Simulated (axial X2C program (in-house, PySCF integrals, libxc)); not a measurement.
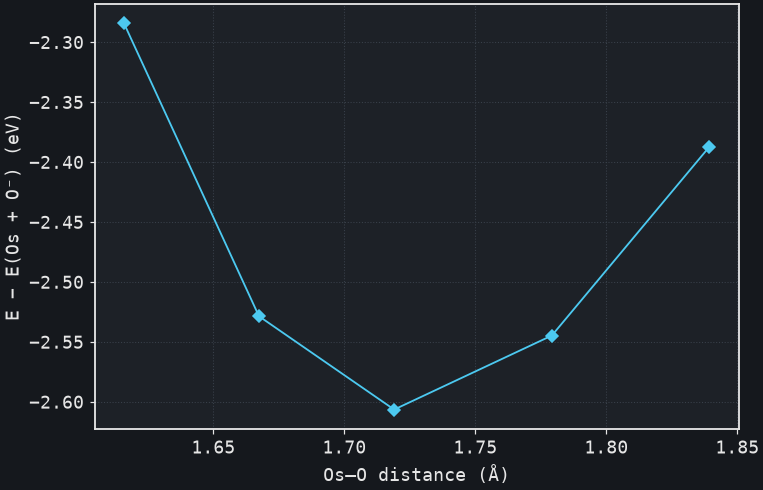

Fig. 1: Energy at 5 bond lengths, for one set of occupations held fixed; the line joins the points. The lowest point is at 1.72 Å; the points are too few or too rough near it for spectroscopic constants. The lowest point lies 2.61 eV below Os + O⁻.

# Run report: OsO⁻, relativistic diatomic calculation

System: OsO⁻, single determinant with Ω = 7/2.
Method: HF, two-component X2C with atomic mean-field Coulomb and Gaunt terms, Os dyall-acv3z, O dyall-av3z (cores contracted) (axial X2C program (in-house, PySCF integrals, libxc)).

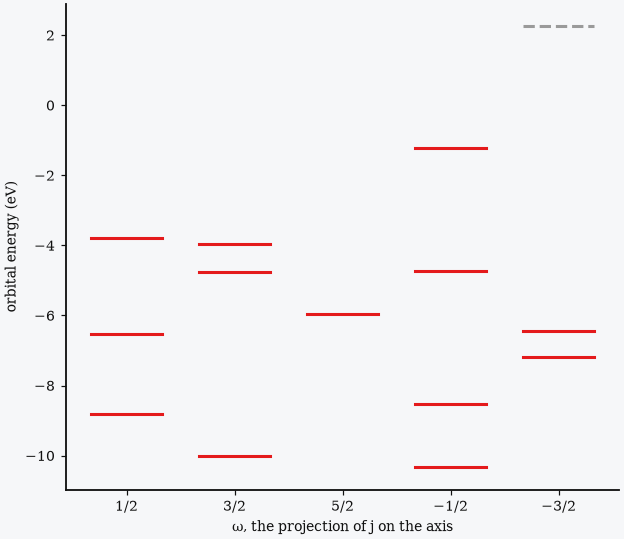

Fig. 2: Orbital energies near the frontier at 1.72 Å, filled (solid) and empty (dashed). The highest filled spinor (−1/2; 66 % Os s, 15 % Os p) lies at −1.23 eV, the lowest empty one (−3/2; 100 % Os p) at 2.26 eV.

Input and output of the run follow.

**Input file**
```
{"zs": [76, 8], "q": -1, "bas": ["dyall-acv3z", "dyall-av3z"], "levels": ["PBE0", "HF", "BHandHLYP"], "cc": true, "r0": 1.73, "thr": -2.0, "nmax": 90, "npts": 10, "nst": 2, "ntry": 6}
```

The line is the task of a batch: nuclear charges, charge, bases, the levels to run, a first guess of the distance and further settings. This report covers HF with spin-orbit coupling. The log is that of the reference distance 1.719 Å.

Launched within a batch (the task file carries these settings):
```bash
python <driver script> task.json out
```

**Log**
```
two-component X2C + atomic mean field  HF
basis functions 241  fitting functions 1209  grid points 5077
iter        total energy     max residual
   1     -17325.022195376     1.17e+00
   2     -17325.073686319     1.68e-02
   3     -17325.077197566     1.34e-02
   4     -17325.080125180     4.17e-03
   5     -17325.080958326     2.22e-03
   6     -17325.081431617     1.33e-03
   7     -17325.081963088     1.13e-03
   8     -17325.082286907     9.32e-04
   9     -17325.082690816     7.47e-04
  10     -17325.082994091     6.02e-04
  11     -17325.083165202     4.82e-04
  12     -17325.083225320     2.42e-04
  13     -17325.083244800     1.66e-04
  14     -17325.083255237     1.06e-04
  15     -17325.083260537     6.12e-05
  16     -17325.083263287     4.53e-05
  17     -17325.083265156     2.45e-05
  18     -17325.083265814     1.92e-05
  19     -17325.083266029     1.36e-05
  20     -17325.083266109     1.69e-05
  21     -17325.083266151     1.21e-05
  22     -17325.083266180     7.58e-06
  23     -17325.083266188     2.79e-06
  24     -17325.083266189     1.43e-06
converged
one-electron -24144.11893401  Coulomb 6995.05130877  exact exchange -347.77920969  xc functional 0.00000000  nuclear repulsion 187.16680875  atomic mean-field constant -15.40324001
correlated 15  virtual 311  natural virtual 90  E(MP2) -0.520553920  MP2 remainder -0.053101363
iter   CCSD correlation   residual
   1     -0.420867554   2.75e-01
   2     -0.445513437   1.76e-01
   3     -0.453885818   5.91e-02
   4     -0.455740257   2.96e-02
   5     -0.456248167   1.36e-02
   6     -0.456443716   7.08e-03
   7     -0.456455298   3.60e-03
   8     -0.456485937   1.81e-03
   9     -0.456519145   1.10e-03
  10     -0.456489017   6.42e-04
  11     -0.456511693   3.27e-04
  12     -0.456507158   1.51e-04
  13     -0.456508032   7.62e-05
  14     -0.456506370   4.59e-05
  15     -0.456505125   2.76e-05
  16     -0.456504935   1.68e-05
  17     -0.456504700   1.08e-05
  18     -0.456504650   7.03e-06
  19     -0.456504701   4.73e-06
  20     -0.456504658   3.02e-06
  21     -0.456504673   1.65e-06
(T) -0.026772553871871243  T1 0.0733  D1 0.2160  max T2 0.071
```

**The points of the curve**

```
R (Å)    E (hartree)  dipole (D; origin at the first atom, positive when the second is positive)  highest filled (eV)  lowest empty (eV)
1.616  −17325.071431                                                                       −1.68                −1.05               2.26
1.667  −17325.080404                                                                       −2.17                −1.14               2.26
1.719  −17325.083266                                                                       −2.62                −1.23               2.26
1.779  −17325.080996                                                                       −3.08                −1.33               2.25
1.839  −17325.075212                                                                       −3.26                −1.33               2.26
```

**Results in brief**

| quantity | value |
| --- | --- |
| outcome | converged |
| hardware | 1 thread of Arm Neoverse V2, 24 GiB of memory available, shared host |
| wall time | 9.3 s |

**Notes**

Hartree–Fock lacks correlation, so it usually binds too weakly. To bear in mind: curve is not smooth near the minimum; 5 of the 10 points asked for were kept.
